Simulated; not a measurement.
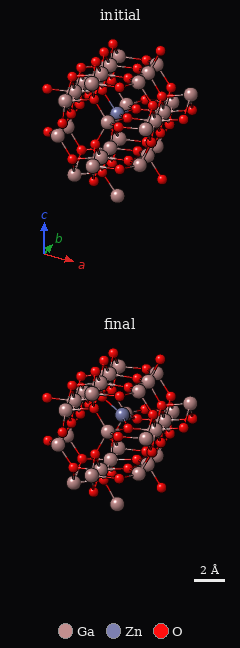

The structure of a defect cell of composition Ga$_{47}$ZnO$_{71}$ (cell charge +2) before (top) and after (bottom) a relaxation, at one scale.

The picture is a ball-and-stick view of the atoms within 5.8 Å of the atom that moves most (axes of the cell of the calculation (origin shifted)), seen slightly off an axis.

The atoms of the start lie slightly off their symmetric places, so part of the fall in energy undoes that.

Computed with DFT, PBEsol, PAW, plane waves. Settings: plane-wave cutoff 420 eV; k-point mesh 1 × 1 × 1; mesh shifted by (0.25, 0.25, 0.25); collinear spin; atoms relaxed in a fixed cell; force threshold 0.03 eV/Å; at most 80 steps.

### What changed between the two?

The Zn atom moves most: 0.67 Å along [1 0 2]. By element the largest moves are Zn 0.67 Å, Ga 0.29 Å, O 0.16 Å. The lattice vectors keep their values. Among the contacts that change: Ga–O 2.114 → 1.905 Å, Ga–O 1.971 → 2.128 Å, Ga–O 2.046 → 1.905 Å, Ga–O 2.138 → 1.998 Å. Bond angles that change, for instance: Ga–O–Ga 95.1° → 115.8°, O–Zn–O 105.2° → 120.3°, O–Zn–O 106.0° → 120.3°. After 6 geometry steps the energy has fallen by 2.957 eV per cell of the calculation. Largest force component: 2.7 eV/Å at the start, 0.028 eV/Å at the end.

Limits of the set-up: the cell is charged, on a uniform background, and energies carry no finite-size correction.

Timing: the PBEsol relaxation behind this (119 atoms in its input) took 13 s of wall time on one NVIDIA GB200 GPU, with 8 threads of Arm Neoverse V2. Command: `dft run in.yaml --threads 8 --pin off --max-ram 118750MiB --runs-dir r --events-out ev --progress --plain --backend cuda --devices 0, --max-vram 170GiB`. The host was shared with other jobs. The program was a development build.
